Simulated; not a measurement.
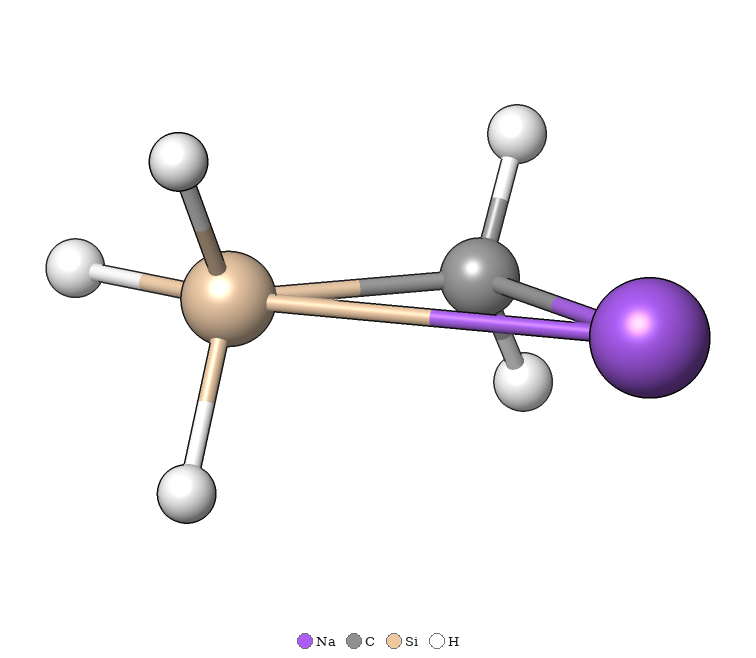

Computed geometry: PBE0-D4/def2-TZVP optimisation. No frequency run is at hand to confirm it as a minimum. Level of theory: RKS PBE0-D4/def2-TZVPP.

Computed properties:

The species is CH₅NaSi.
- HOMO energy (Kohn–Sham orbital): −5.05 eV
- LUMO energy (Kohn–Sham orbital): −1.51 eV
- HOMO–LUMO gap: 3.54 eV
- dispersion correction: −11.6 kJ/mol

Cost: a run of the PBE0-D4/def2-TZVPP calculation behind this (8 atoms in its input) took 2.9 s of wall time on 2 threads of Arm Neoverse V2. The host was shared, so the time is rough. The program was a development build.
